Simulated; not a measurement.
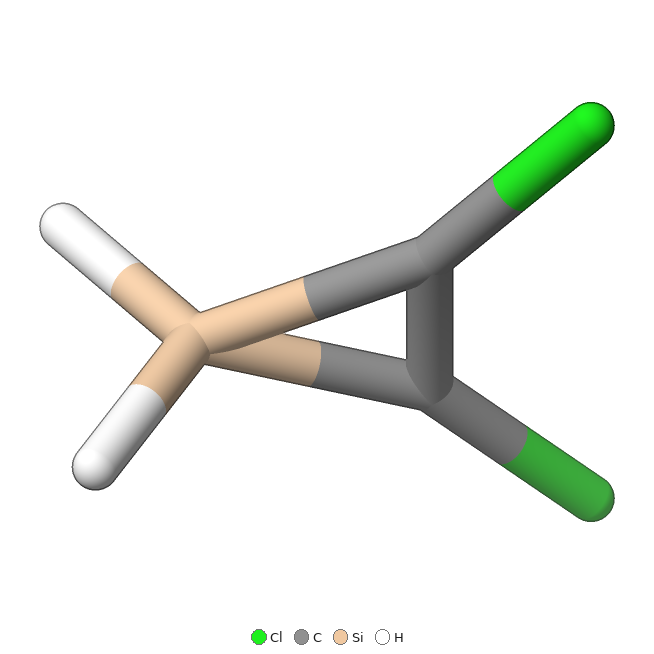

The picture shows the input geometry.

Input file:

```yaml
crystal:
  periodic: [false, false, false]
  atoms:
    - {symbol: Cl, position_ang: [-0.295353, -1.721850, 1.935854]}
    - {symbol: C, position_ang: [-0.097865, -0.611284, 0.675304]}
    - {symbol: C, position_ang: [0.364704, -0.638040, -0.569297]}
    - {symbol: Cl, position_ang: [1.022448, -1.798045, -1.610036]}
    - {symbol: Si, position_ang: [-0.200811, 1.024108, -0.106634]}
    - {symbol: H, position_ang: [-1.488192, 1.571224, -0.596819]}
    - {symbol: H, position_ang: [0.756369, 2.105887, 0.225828]}
basis:
  gaussian: {orbitals: def2-SVP}
hamiltonian: {xc: {name: r2SCAN}}
md: {timestep: 2 fs, n_steps: 30, ensemble: nvt_langevin, temperature: 500, initial_velocities: maxwell_boltzmann, friction: 0.01, seed: 545}
```

Command:

```sh
dft run in.yaml --threads 2 --pin off --events-out ev --progress --plain --max-ram 4352MiB
```

What the program printed (its end):

```
mean field -35011.80326121 eV, -1286.6600379968 hartree, gradient 1.1e-5 eV, S^2 0.000000; 1 other end points of the search recorded, 0 dependent functions left out
the calculation of the forces begins
reference -35011.80326842 eV, -1286.6600382617 hartree; 31, 31 occupied and 61, 61 virtual orbitals, 1018 factors
md step    30: t =    60.00 fs  T =   307.7 K  F+E_penalty+E_count = -35011.80326121 eV  E_kin = 0.278391 eV  (30 SCF iters)
Total energy: -35011.80326842 eV, -1286.6600382617 hartree
Atom 0 at    -0.500477    -1.782212     1.831286 Å, force     0.385715     0.232898    -0.002015 eV/Å
Atom 1 at     0.105914    -0.605314     0.717491 Å, force    -0.972831    -0.103946     0.531395 eV/Å
Atom 2 at     0.459406    -0.630075    -0.558636 Å, force     0.785275     0.591144    -1.081073 eV/Å
Atom 3 at     0.875882    -1.758266    -1.809734 Å, force    -0.324817     0.293308     0.578645 eV/Å
Atom 4 at     0.164839     1.123498     0.025309 Å, force     0.324989    -1.078572    -0.090495 eV/Å
Atom 5 at    -1.063476     1.825813    -0.370272 Å, force    -0.350669     0.121860    -0.089680 eV/Å
Atom 6 at     1.248150     2.101347     0.286140 Å, force     0.152339    -0.056693     0.153223 eV/Å
Dipole moment:    -0.023235     0.369318    -0.018686 e Å
```

The calculation finished and met its thresholds.

The run behind this (7 atoms in its input) needed 1.7 min of wall time on 2 threads of Arm Neoverse V1. The host was shared, and the program was a development build.
